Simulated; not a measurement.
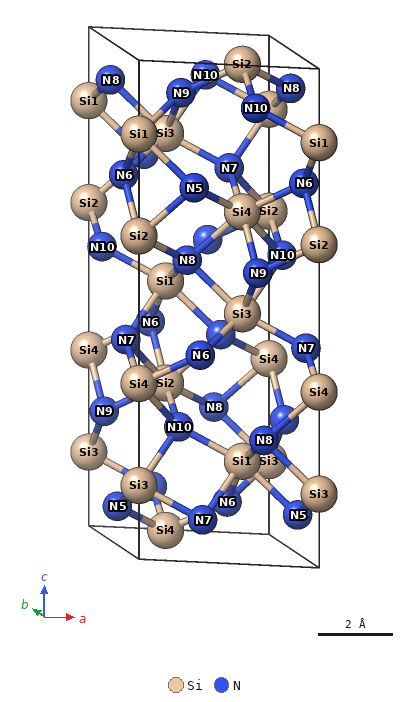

**Figure 1.** The structure as given in the input (ball-and-stick view of the cell 3 times as large as that of the calculation, set on its symmetry axes, seen slightly off an axis; atoms are numbered from 1 in the order of the input).

Si$_{2}$N$_{3}$: geometry relaxation

Si$_{2}$N$_{3}$ (R-3c, 10 atoms in the cell), computed with DFT PBE, scalar-relativistic, plane waves, PAW.

The structure was made by swapping elements on the sites of another compound; it need not be a known phase. The run did not end well. It belongs to a series of runs on one base structure; here: corundum type (R-3c, No. 167). Figures and captions count atoms from 1; the log counts them from 0 in places.

The input
```yaml
crystal:
  lattice:
    - [2.543163037, 1.468295864, 4.6289386357]
    - [-2.543163037, 1.468295864, 4.6289386357]
    - [0.0, -2.9365917281, 4.6289386357]
  atoms:
    - { symbol: Si, position: [0.85218, 0.85218, 0.85218] }
    - { symbol: Si, position: [0.64782, 0.64782, 0.64782] }
    - { symbol: Si, position: [0.14782, 0.14782, 0.14782] }
    - { symbol: Si, position: [0.35218, 0.35218, 0.35218] }
    - { symbol: "N", position: [0.05625, 0.44375, 0.75] }
    - { symbol: "N", position: [0.75, 0.05625, 0.44375] }
    - { symbol: "N", position: [0.44375, 0.75, 0.05625] }
    - { symbol: "N", position: [0.94375, 0.55625, 0.25] }
    - { symbol: "N", position: [0.25, 0.94375, 0.55625] }
    - { symbol: "N", position: [0.55625, 0.25, 0.94375] }
basis:
  ecutwfc: 420
kpoints:
  mp_grid: { grid: [6, 6, 6] }
hamiltonian:
  xc: pbe
scf:
  occupations: { method: gaussian, width: 0.1 }
  lower_state_search: "off"
output:
  forces: true
  stress: true
  eigenvalues: true
relax:
  adjacent_minimum: "off"
  f_tol: 0.04
  max_steps: 70
  cell: { stress_tol: 0.4 }
```

Run as:
```bash
dft run input.yaml --threads 1 --pin off --max-ram 2560MiB --backend cpu --events-out ev --progress --plain --runs-dir out
```

Log
```
Engine: dft, x86_64-unknown-linux-gnu
Pseudopotentials: kind: paw
Pseudopotential: Si, paw, valence charge 4, recommended cutoff 420 eV (normal), Si.paw
Pseudopotential: N, paw, valence charge 5, recommended cutoff 420 eV (normal), N.paw
Functional definition: PBE
  parameter kappa = 0.804
  parameter beta = 0.06672455060314922
  exchange = pbe_x(kappa = kappa, mu = beta*pi^2/3)
  correlation = pbe_c(beta = beta)
Crystal: 10 atoms, lattice volume = 103.710 Å³
Basis set: ecut = 420 eV, 2067 PW (Γ), exchange–correlation on 80×80×80 points (8 copies of the dense FFT grid, shifted against one another)
Bands: 33, of which v1, the nominal top of the filled ones, is band 23 counted from 1 (22 counted from 0)
Symmetry: 12 space group operations
Space group: R-3c (ITA 167), of the structure as read, at distance tolerance 4.7e-5 Å
k-points: 32 of 216
Non-local potential: Si, projectors of the file, l = 0: 2, l = 1: 2, l = 2: 2
Non-local potential: N, projectors of the file, l = 0: 2, l = 1: 2, l = 2: 1
PAW form: soft (Blöchl's): semilocal exchange-correlation on the pseudo side does not see the compensation charge
PAW one-centre angular grid: Si, 110 points (default); XC on 64 Gauss nodes
PAW one-centre angular grid: N, 110 points (default); XC on 64 Gauss nodes
Initial density: superposition of atomic densities (neutral atoms: chi_scale 0, normalization atom), corrected by the library's trained network
Initial wavefunctions: pseudopotential atomic-orbital guess
Functional: x = pbe(κ = 0.804, μ = 0.2195149727645171), c = pbe(β = 0.06672455060314922)
SCF iter   1: F=—  HF=-4848.167500 eV  |F-HF|=—  |Δ(HF+E_count)|=         —  Δρ=7.02e-3  dr2=3.98e-2  ethr=1.77e-3  ⟨swp⟩=6.2  Hψ=5316  notcnv=0  defer=86
preconditioner: auto → Kerker (q_TF=auto, 2.383 Å⁻¹)  [metal: Δε(μ)=0.001 eV  Ē_g=12.146 eV  σ=0.100 eV  W_gap=0.01  n_scr=20 (ndim 8)  ℏωp=24.7 eV  f_vac=0.000  D(μ)=7.96/eV (n_scr^D=88)]
SCF iter   2: F=—  HF=-4848.158667 eV  |F-HF|=—  |Δ(HF+E_count)|=   8.83e-3  Δρ=3.20e-3  dr2=7.98e-3  ethr=8.65e-5  ⟨swp⟩=1.5  Hψ=1586  notcnv=0  defer=105
SCF iter   3: F=—  HF=-4848.157289 eV  |F-HF|=—  |Δ(HF+E_count)|=   1.38e-3  Δρ=5.50e-4  dr2=2.62e-4  ethr=1.74e-5  ⟨swp⟩=2.3  Hψ=1440  notcnv=0  defer=105
SCF iter   4: F=—  HF=-4848.157277 eV  |F-HF|=—  |Δ(HF+E_count)|=   1.22e-5  Δρ=1.09e-4  dr2=1.67e-5  ethr=5.70e-7  ⟨swp⟩=2.6  Hψ=1732  notcnv=0  defer=105
SCF iter   5: F=—  HF=-4848.157265 eV  |F-HF|=—  |Δ(HF+E_count)|=   1.18e-5  Δρ=4.23e-5  dr2=2.69e-6  ethr=3.63e-8  ⟨swp⟩=2.8  Hψ=1769  notcnv=0  defer=105
SCF iter   6: F=—  HF=-4848.157266 eV  |F-HF|=—  |Δ(HF+E_count)|=   1.22e-6  Δρ=9.57e-6  dr2=1.05e-7  ethr=5.85e-9  ⟨swp⟩=2.3  Hψ=1591  notcnv=0  defer=105
SCF iter   7: F=-4848.157267 eV  HF=-4848.157267 eV  |F-HF|=4.17e-10  |Δ(HF+E_count)|=   1.39e-7  Δρ=2.35e-6  dr2=4.11e-9  ethr=2.17e-10  ⟨swp⟩=11.5  Hψ=5334  notcnv=0
SCF 1 converged in 7 iterations: F = -4848.157267 eV  dr2 = 4.11e-9
  greatest PAW one-centre occupation: 0.795 electrons in one spin orbital (limit 2), on the N atom at site 9 (counted from 0), in its partial waves of l = 0
relax step   1: F+E_penalty+E_count = -4848.15726658 eV  Δ(F+E_penalty+E_count) = +0.000e0 eV  max|allowed force component| = 1.120e-1 eV/Å  Δτ_max = 0.0000 Å  P = -39.329 GPa  Ω = 103.710 Å³  (7 SCF iters, dr2 threshold 1.00e-7 eV, accepted)
Crystal: 10 atoms, lattice volume = 91.478 Å³
Basis set: ecut = 420 eV, 1809 PW (Γ), exchange–correlation on 80×80×80 points (8 copies of the dense FFT grid, shifted against one another)
Initial density: handed on by an earlier stage of this run
Initial wavefunctions: those handed on with the density
iter 1 solved again at ethr=1.09e-3 eV; its pass at ethr=3.10e-3 eV (dr2=5.00e-1 eV) is discarded
SCF iter   1: F=—  HF=-4850.773775 eV  |F-HF|=—  |Δ(HF+E_count)|=         —  Δρ=2.35e-2  dr2=4.98e-1  ethr=1.09e-3  ⟨swp⟩=3.0  Hψ=5503  notcnv=0  defer=1
preconditioner: auto → Kerker (q_TF=auto, 2.433 Å⁻¹)  [metal: Δε(μ)=0.007 eV  Ē_g=13.557 eV  σ=0.100 eV  W_gap=0.04  n_scr=20 (ndim 8)  ℏωp=26.3 eV  f_vac=0.000  D(μ)=7.63/eV (n_scr^D=88)]
SCF iter   2: F=—  HF=-4850.648400 eV  |F-HF|=—  |Δ(HF+E_count)|=   1.25e-1  Δρ=1.01e-2  dr2=1.02e-1  ethr=1.08e-3  ⟨swp⟩=3.1  Hψ=1989  notcnv=0  defer=1
SCF iter   3: F=—  HF=-4850.623134 eV  |F-HF|=—  |Δ(HF+E_count)|=   2.53e-2  Δρ=2.62e-3  dr2=6.69e-3  ethr=2.21e-4  ⟨swp⟩=2.1  Hψ=1702  notcnv=0  defer=1
SCF iter   4: F=—  HF=-4850.623826 eV  |F-HF|=—  |Δ(HF+E_count)|=   6.93e-4  Δρ=5.22e-4  dr2=3.43e-4  ethr=1.45e-5  ⟨swp⟩=2.0  Hψ=1789  notcnv=0  defer=1
SCF iter   5: F=—  HF=-4850.623966 eV  |F-HF|=—  |Δ(HF+E_count)|=   1.40e-4  Δρ=1.15e-4  dr2=9.85e-6  ethr=7.45e-7  ⟨swp⟩=2.3  Hψ=1749  notcnv=0  defer=1
SCF iter   6: F=-4850.623975 eV  HF=-4850.623975 eV  |F-HF|=6.72e-7  |Δ(HF+E_count)|=   8.09e-6  Δρ=2.72e-5  dr2=6.99e-7  ethr=2.17e-9  ⟨swp⟩=11.0  Hψ=6381  notcnv=0
SCF 2 converged in 6 iterations: F = -4850.623975 eV  dr2 = 6.99e-7
  greatest PAW one-centre occupation: 0.796 electrons in one spin orbital (limit 2), on the N atom at site 9 (counted from 0), in its partial waves of l = 0
relax step   2: F+E_penalty+E_count = -4850.62397518 eV  Δ(F+E_penalty+E_count) = -2.467e0 eV  max|allowed force component| = 2.964e-1 eV/Å  Δτ_max = 0.0137 Å  P = -22.148 GPa  Ω = 91.478 Å³  energy of the carried Pulay correction = +4.168e-2 eV  (6 SCF iters, dr2 threshold 1.00e-6 eV, accepted)
Crystal: 10 atoms, lattice volume = 79.470 Å³
Basis set: ecut = 420 eV, 1581 PW (Γ), exchange–correlation on 80×80×80 points (8 copies of the dense FFT grid, shifted against one another)
iter 1 solved again at ethr=1.53e-3 eV; its pass at ethr=3.10e-3 eV (dr2=7.04e-1 eV) is discarded
SCF iter   1: F=—  HF=-4851.427736 eV  |F-HF|=—  |Δ(HF+E_count)|=         —  Δρ=3.16e-2  dr2=7.07e-1  ethr=1.53e-3  ⟨swp⟩=2.9  Hψ=6177  notcnv=0
preconditioner: auto → Kerker (q_TF=auto, 2.491 Å⁻¹)  [metal: Δε(μ)=0.007 eV  Ē_g=15.141 eV  σ=0.100 eV  W_gap=0.04  n_scr=14 (ndim 8)  ℏωp=28.3 eV  f_vac=0.000  D(μ)=6.98/eV (n_scr^D=76)]
SCF iter   2: F=—  HF=-4851.231970 eV  |F-HF|=—  |Δ(HF+E_count)|=   1.96e-1  Δρ=1.34e-2  dr2=1.36e-1  ethr=1.53e-3  ⟨swp⟩=3.2  Hψ=2059  notcnv=0  defer=1
SCF iter   3: F=—  HF=-4851.193451 eV  |F-HF|=—  |Δ(HF+E_count)|=   3.85e-2  Δρ=3.44e-3  dr2=7.97e-3  ethr=2.95e-4  ⟨swp⟩=2.1  Hψ=1866  notcnv=0  defer=1
SCF iter   4: F=—  HF=-4851.194302 eV  |F-HF|=—  |Δ(HF+E_count)|=   8.51e-4  Δρ=6.10e-4  dr2=4.04e-4  ethr=1.73e-5  ⟨swp⟩=2.1  Hψ=1797  notcnv=0  defer=1
SCF iter   5: F=—  HF=-4851.194433 eV  |F-HF|=—  |Δ(HF+E_count)|=   1.31e-4  Δρ=1.35e-4  dr2=1.40e-5  ethr=8.78e-7  ⟨swp⟩=2.3  Hψ=1718  notcnv=0  defer=1
SCF iter   6: F=-4851.194440 eV  HF=-4851.194439 eV  |F-HF|=4.64e-7  |Δ(HF+E_count)|=   6.50e-6  Δρ=3.01e-5  dr2=7.39e-7  ethr=2.17e-9  ⟨swp⟩=10.4  Hψ=6284  notcnv=0
SCF 3 converged in 6 iterations: F = -4851.194440 eV  dr2 = 7.39e-7
  greatest PAW one-centre occupation: 0.802 electrons in one spin orbital (limit 2), on the N atom at site 8 (counted from 0), in its partial waves of l = 0
relax step   3: F+E_penalty+E_count = -4851.19443976 eV  Δ(F+E_penalty+E_count) = -5.705e-1 eV  max|allowed force component| = 2.027e-1 eV/Å  Δτ_max = 0.0307 Å  P = +13.478 GPa  Ω = 79.470 Å³  energy of the carried Pulay correction = +8.802e-2 eV  (6 SCF iters, dr2 threshold 1.00e-6 eV, accepted)
Crystal: 10 atoms, lattice volume = 83.084 Å³
Basis set: ecut = 420 eV, 1605 PW (Γ), exchange–correlation on 80×80×80 points (8 copies of the dense FFT grid, shifted against one another)
iter 1 solved again at ethr=2.27e-4 eV; its pass at ethr=3.10e-3 eV (dr2=1.04e-1 eV) is discarded
SCF iter   1: F=—  HF=-4851.349365 eV  |F-HF|=—  |Δ(HF+E_count)|=         —  Δρ=1.19e-2  dr2=1.06e-1  ethr=2.27e-4  ⟨swp⟩=2.3  Hψ=5052  notcnv=0
```

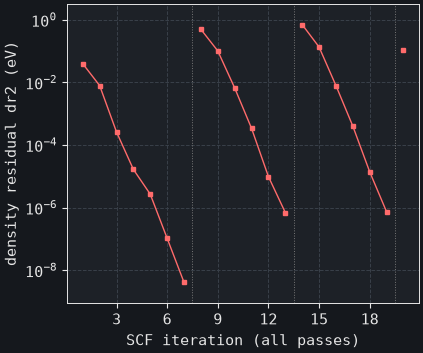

**Figure 2.** Convergence of the self-consistent field: density residual dr2 against the SCF iteration. Dotted lines part the SCF passes that the log prints in full.

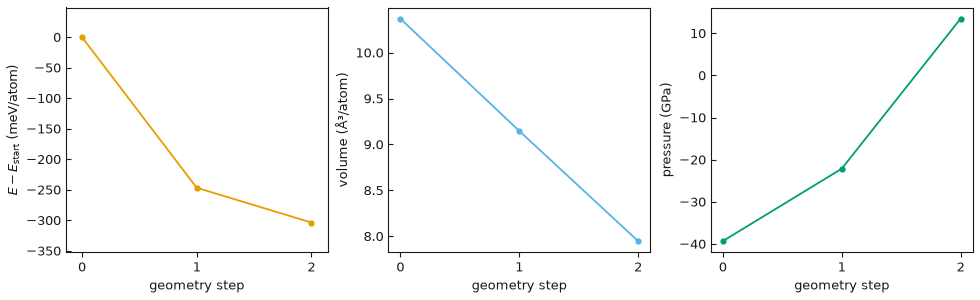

**Figure 3.** Progress of the relaxation, step by step (the first geometry is step 0 here and step 1 in the log).

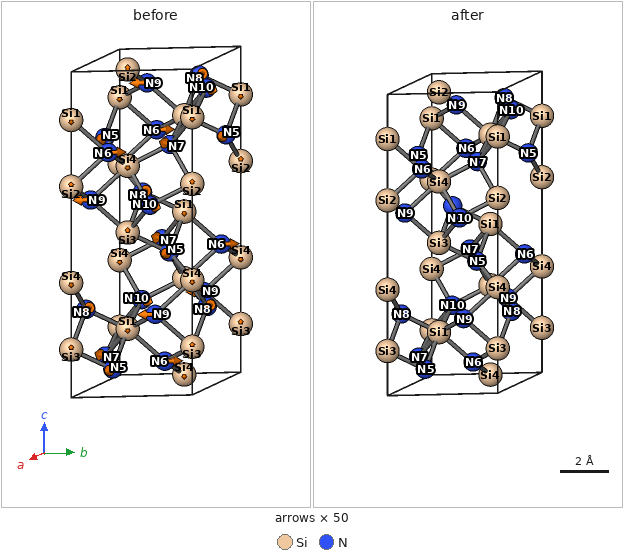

**Figure 4.** Before (left) and after (right) the relaxation, at one scale (ball-and-stick view of the cell 3 times as large as that of the calculation, set on its symmetry axes, seen slightly off an axis). The orange arrows give the displacements (without the part carried along by the change of the cell), magnified 50 times. The run was cut off at its time limit before the relaxation converged, so the last structure is only a point on the way. Over 2 geometry steps the energy falls by 304 meV per atom. The largest force component goes from 0.11 to 0.2 eV/Å. Pressure: −39.33 GPa at the start and 13.48 GPa at the end. The largest moves relative to the cell, 0.016 Å, are those of N5, N6, N7, N8, N9 and N10. By element the largest moves are N 0.016 Å, Si 0.005 Å. The volume changes by −23.4 %, with a = b 5.086 → 4.631 Å (−9.0 %), c 13.887 → 12.838 Å (−7.5 %). Among the contacts that change: Si1–N10 1.982 → 1.805 Å, Si1–N5 2.107 → 1.940 Å. The space group stays R-3c (No. 167). (Atoms are counted from 1 in the order of the input.)

```
preconditioner: auto → Kerker (q_TF=auto, 2.472 Å⁻¹)  [metal: Δε(μ)=0.039 eV  Ē_g=14.533 eV  σ=0.100 eV  W_gap=0.22  n_scr=14 (ndim 8)  ℏωp=27.6 eV  f_vac=0.000  D(μ)=6.63/eV (n_scr^D=70)]
Step cancelled. What follows is not a result of the run: it is the report of the last solve that finished, which converged after 6 SCF iterations.
Free energy (F): -4851.194440 eV
Harris-Foulkes:  -4851.194439 eV  (|F-HF|=4.64e-7)
Internal energy: -4851.162050 eV  (E = F + TS)
E sigma→0 (E₀):  -4851.178245 eV
Entropy (-TS):   -0.032390 eV (-3.239 meV/atom)
Fermi energy:    11.337968 eV
--- Per-component energies (eV) ---
  E_band       = 208.546405
  E_kinetic    = 999.077786
  E_local      = -1005.978615  (includes V_loc(G=0)·N_el)
  E_nonlocal   = 368.553304
  E_hartree    = 319.662971
  E_xc         = -595.406937
  E_vxc        = -665.190160  (∫ρ·V_xc dr)
  E_paw        = -2816.907609  (= ΣΔE_a)
  E_vpaw       = -127.240445  (= ΣTr[D̂ρ^β])
  E_aug_tail   = 0.000127  (compensation charges beyond the density's cutoff)
  E_ewald      = -2120.163077
  E_smearing   = -0.032390  (= −TS)
  E_closure    = 0.000000  (closes the sum)
  Σ components = -4851.194440   (vs F -4851.194440, Δ=0.00e0)
--- Forces (eV/Å), atoms counted from 1 ---
  atom   1  Si     0.00000000     0.00000000    -0.20269569
  atom   2  Si     0.00000000    -0.00000000     0.20269569
  atom   3  Si    -0.00000000    -0.00000000     0.20269569
  atom   4  Si    -0.00000000     0.00000000    -0.20269569
  atom   5  N     -0.09650147     0.00000000     0.00000000
  atom   6  N      0.04825073    -0.08357272    -0.00000000
  atom   7  N      0.04825073     0.08357272     0.00000000
  atom   8  N      0.09650147     0.00000000    -0.00000000
  atom   9  N     -0.04825073     0.08357272     0.00000000
  atom  10  N     -0.04825073    -0.08357272    -0.00000000
  max |Σ_I F_I| component: 4.86e-17 eV/Å
--- Stress (GPa, compression-positive) ---
       14.299684       0.000000      -0.000000
        0.000000      14.299684       0.000000
       -0.000000       0.000000       9.857540
  P = ⅓ Tr σ = 12.8190 GPa (128.190 kbar)
--- Band table (eV; the first three rows and the last of 32) ---
  k-point 0: bands = ["-7.7953", "-3.3970", "-2.6474", "-2.6474", "-1.8214", "-1.8214", "1.0365", "2.3330", "3.6484", "3.6484", "5.0280", "5.6089", "5.6089", "5.7239", "6.4480", "9.6694", "9.6694", "10.1204", "10.1204", "11.2959", "11.2959", "11.6138", "12.0460", "12.0460", "17.6709", "19.0924", "19.7179", "20.8035", "20.8035", "20.9168", "20.9168", "21.5667", "22.4133"]
  k-point 1: bands = ["-7.5796", "-3.5537", "-3.0197", "-2.7367", "-2.0787", "-1.8760", "1.3430", "2.4743", "3.1909", "4.3331", "4.4563", "5.6166", "6.5200", "6.7337", "7.3367", "8.7410", "9.5254", "9.9147", "10.2871", "10.6965", "10.8997", "11.4292", "11.8402", "11.9795", "17.7815", "19.4412", "20.1668", "20.4596", "20.7093", "20.8472", "21.5796", "21.7644", "21.9463"]
  k-point 2: bands = ["-6.9450", "-4.6698", "-2.9589", "-2.8411", "-2.4829", "-2.1506", "1.7443", "2.5175", "3.1827", "4.5132", "5.5637", "6.5352", "6.8047", "8.2120", "8.2140", "8.4575", "9.0572", "9.1056", "9.7631", "9.8411", "10.7199", "10.9699", "11.6065", "11.6337", "17.9903", "19.2129", "19.5909", "20.5965", "20.7912", "21.2063", "21.2576", "21.3712", "21.9726"]
  k-point 31: bands = ["-6.2737", "-6.2737", "-2.3613", "-2.3613", "-2.3613", "-2.3613", "2.8597", "2.8597", "5.4219", "5.4219", "5.4219", "5.4219", "5.4907", "5.4907", "8.2823", "8.2823", "8.8378", "8.8378", "8.8378", "8.8378", "11.4900", "11.4900", "11.4900", "11.4900", "17.6133", "17.6133", "20.5049", "20.5049", "22.5165", "22.5165", "22.5165", "22.5165", "23.0522"]
End of that report.
Error: SIGTERM received: cancelled by the caller after 1 completed SCF iterations
```

Trajectory as extended XYZ (Å, eV, eV/Å), 3 frames, from step=1 to step=3
```
10
Lattice="2.5432 1.4683 4.6289 -2.5432 1.4683 4.6289 0.0000 -2.9366 4.6289" Properties=species:S:1:pos:R:3:forces:R:3 step=1 energy=-4848.15727 pressure_GPa=-39.33
Si    0.0000    0.0000   11.8341    0.0000   0.0000   0.1001
Si    0.0000    0.0000    8.9962    0.0000   0.0000  -0.1001
Si    0.0000    0.0000    2.0527    0.0000   0.0000  -0.1001
Si    0.0000    0.0000    4.8907    0.0000   0.0000   0.1001
N    -0.9855   -1.4683    5.7862   -0.1120   0.0000   0.0000
N     1.7643   -0.1193    5.7862    0.0560  -0.0970   0.0000
N    -0.7788    1.5876    5.7862    0.0560   0.0970   0.0000
N     0.9855    1.4683    8.1006    0.1120   0.0000   0.0000
N    -1.7643    0.1193    8.1006   -0.0560   0.0970   0.0000
N     0.7788   -1.5876    8.1006   -0.0560  -0.0970   0.0000
10
Lattice="2.4405 1.4090 4.4337 -2.4405 1.4090 4.4337 0.0000 -2.8181 4.4337" Properties=species:S:1:pos:R:3:forces:R:3 step=2 energy=-4850.62398 pressure_GPa=-22.15
Si    0.0000    0.0000   11.3480    0.0000   0.0000  -0.1305
Si    0.0000    0.0000    8.6035    0.0000   0.0000   0.1305
Si    0.0000    0.0000    1.9530    0.0000   0.0000   0.1305
Si    0.0000    0.0000    4.6975    0.0000   0.0000  -0.1305
N    -0.9586   -1.4090    5.5421    0.2964   0.0000   0.0000
N     1.6996   -0.1257    5.5421   -0.1482   0.2567   0.0000
N    -0.7409    1.5347    5.5421   -0.1482  -0.2567   0.0000
N     0.9586    1.4090    7.7589   -0.2964   0.0000   0.0000
N    -1.6996    0.1257    7.7589    0.1482  -0.2567   0.0000
N     0.7409   -1.5347    7.7589    0.1482   0.2567   0.0000
10
Lattice="2.3153 1.3368 4.2795 -2.3153 1.3368 4.2795 0.0000 -2.6735 4.2795" Properties=species:S:1:pos:R:3:forces:R:3 step=3 energy=-4851.19444 pressure_GPa=13.48
Si    0.0000    0.0000   10.9361    0.0000   0.0000  -0.2027
Si    0.0000    0.0000    8.3216    0.0000   0.0000   0.2027
Si    0.0000    0.0000    1.9023    0.0000   0.0000   0.2027
Si    0.0000    0.0000    4.5169    0.0000   0.0000  -0.2027
N    -0.8815   -1.3368    5.3494   -0.0965   0.0000   0.0000
N     1.5984   -0.0950    5.3494    0.0483  -0.0836   0.0000
N    -0.7169    1.4318    5.3494    0.0483   0.0836   0.0000
N     0.8815    1.3368    7.4891    0.0965   0.0000   0.0000
N    -1.5984    0.0950    7.4891   -0.0483   0.0836   0.0000
N     0.7169   -1.4318    7.4891   -0.0483  -0.0836   0.0000
```

What the run reported

- outcome: stopped at the time limit
- space group (tolerance 0.01 Å): R-3c (167)
- final cell: a = 5.046 Å, b = 5.046 Å, c = 5.046 Å, α = 54.63°, β = 54.63°, γ = 54.63°
- hardware: 1 thread of Intel Xeon @ 2.90GHz (Ice Lake), 192 GiB of memory available, shared host
- wall time: 23 s
- peak memory: 0.47 GiB

Diagnosis

The run was cut off by its time limit, so the output is incomplete.
